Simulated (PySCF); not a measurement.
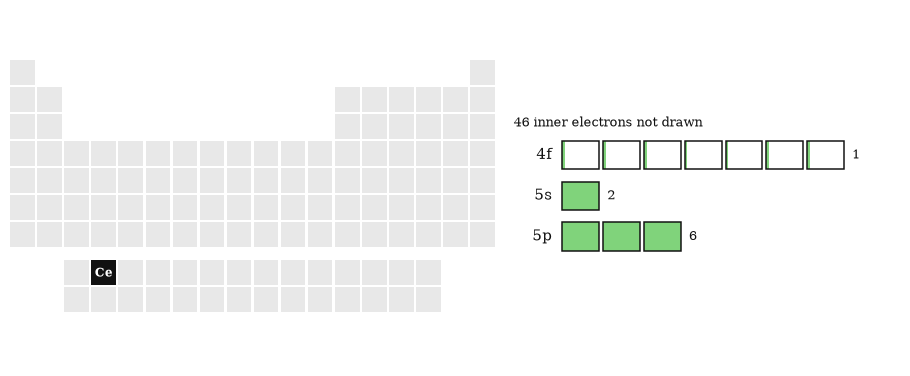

*Left, the place of cerium in the periodic table; right, the outer shells of the nominal configuration: a box for each of the 2l + 1 orbitals, shaded by the share of the shell that is filled, with the electron count at the right.*

## Ce³⁺: atomic calculation

Ce³⁺, configuration 1s2 2s2 2p6 3s2 3p6 3d10 4s2 4p6 4d10 4f1 5s2 5p6, multiplicity 2. Computed at this level: unrestricted HF, ANO-RCC-VTZP, spin-free X2C-1e, Gaussian nucleus (PySCF).

## The input
```python
from pyscf import gto, scf, dft, mp, cc
import basis_set_exchange as bse
mol = gto.M(atom="Ce 0 0 0", charge=3, spin=1, symmetry="D2h",
            basis=gto.basis.parse(bse.get_basis("ANO-RCC-VTZP", elements=["Ce"], fmt="nwchem", header=False)),
            nucmod="G")
mf = scf.UHF(mol).sfx2c1e()
mf.irrep_nelec = {'Ag': (9, 9), 'B1g': (2, 2), 'B2g': (2, 2), 'B3g': (2, 2), 'B1u': (4, 4), 'B2u': (5, 4), 'B3u': (4, 4)}
mf.kernel()
```

The script is an equivalent of what the driver set up; the driver started from orbitals of its own, so the log can be shorter than this script's would be, and it computed the properties (radii, ⟨L²⟩, response) afterwards. It held the occupations shell by shell, which the script's counts by irreducible representation don't always enforce.

Hardware: 1 thread of Arm Neoverse V1, 23 GiB of memory available, shared host.

Launched within a batch (the task file carries these settings):
```bash
OMP_NUM_THREADS=1 python <driver script> TASK.json OUT
```

## Log (extracts)
```
damping factor = 0
level_shift factor = 0
DIIS = <class 'pyscf.scf.diis.CDIIS'>
diis_start_cycle = 1
diis_space = 10
diis_damp = 0
SCF conv_tol = 1e-09
SCF conv_tol_grad = None
number electrons alpha = 28  beta = 27
cycle= 1 E= -8854.70740582496  delta_E= -0.00512  |g|= 0.017  |ddm|= 0.0491
cycle= 2 E= -8854.70747756763  delta_E= -7.17e-05  |g|= 0.00357  |ddm|= 0.00654
cycle= 3 E= -8854.7074876073  delta_E= -1e-05  |g|= 0.0013  |ddm|= 0.00325
cycle= 4 E= -8854.70748962497  delta_E= -2.02e-06  |g|= 0.00033  |ddm|= 0.00189
cycle= 5 E= -8854.70748974552  delta_E= -1.21e-07  |g|= 7.23e-05  |ddm|= 0.000523
cycle= 6 E= -8854.70748974832  delta_E= -2.8e-09  |g|= 1.5e-05  |ddm|= 6.51e-05
cycle= 7 E= -8854.7074897485  delta_E= -1.78e-10  |g|= 1.89e-06  |ddm|= 1.83e-05
converged SCF energy = -8854.7074897485  <S^2> = 0.75102146  2S+1 = 2.0010212
```

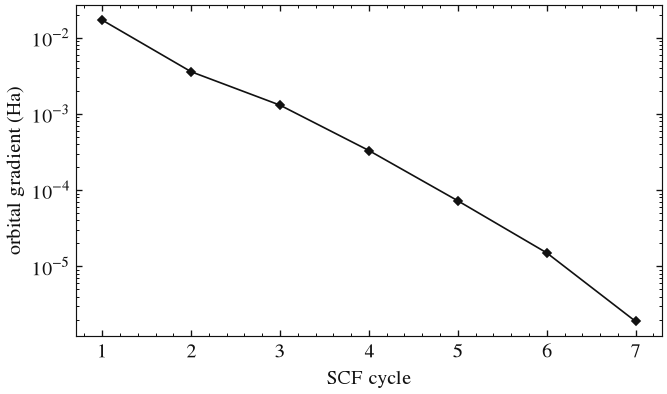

*Convergence: orbital gradient against the SCF cycle.*

The residual falls at every step. It goes from 0.017 to 1.9×10⁻⁶ in 7 steps.

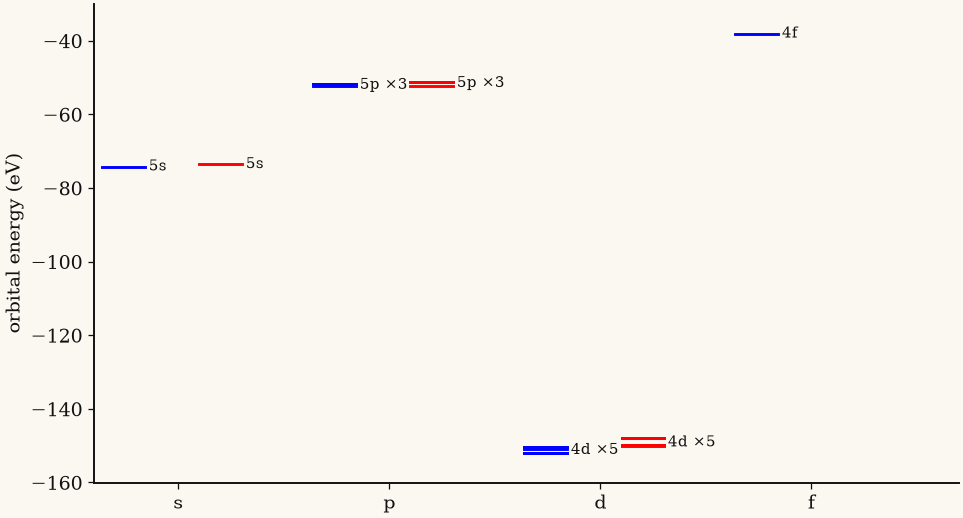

*Orbital energies of the mean field, from the top down to −152.0 eV, by angular momentum, α spin at the left of each column and β at the right; ×n counts the orbitals under one label.*

The highest filled orbital is 4f α at −38.0 eV, the lowest empty one d α at −18.3 eV.

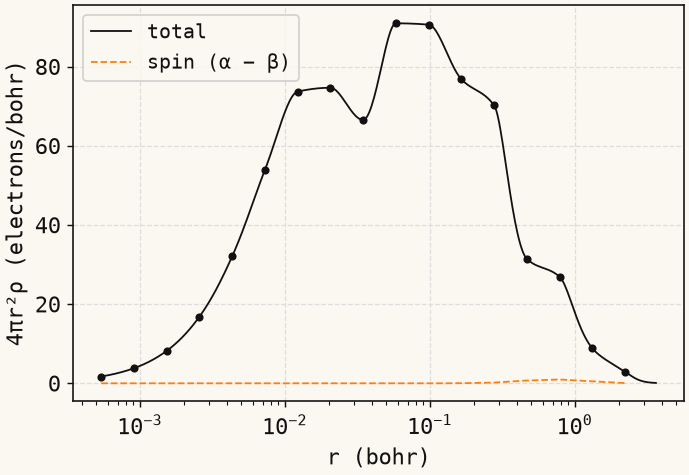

*Spherically averaged radial density 4πr²ρ of the mean field and its spin part; markers are the stored points, which are sparse, and the line is a monotone interpolation between them.*

The largest stored value is 91.0 electrons/bohr at r = 0.058 bohr. Root-mean-square radii of the shells: 4s 0.676, 4p 0.718, 4d 0.802, 4f 1.14, 5s 1.61, 5p 1.83 bohr.

## Summary

- outcome: converged
- total energy: −8854.7075 hartree
- ⟨S²⟩: 0.751
- ⟨L²⟩: 12.02
- static polarisability: 7.39 bohr³
- C₆ of the like pair: 45.6 hartree bohr⁶
- SCF iterations: 7
- wall time: 26 s

## Remarks

Radii and densities are those of the two-component orbitals, without the picture-change correction, so the innermost s shells come out slightly too small (about 1 % for 1s near Z = 40, more for heavier atoms).
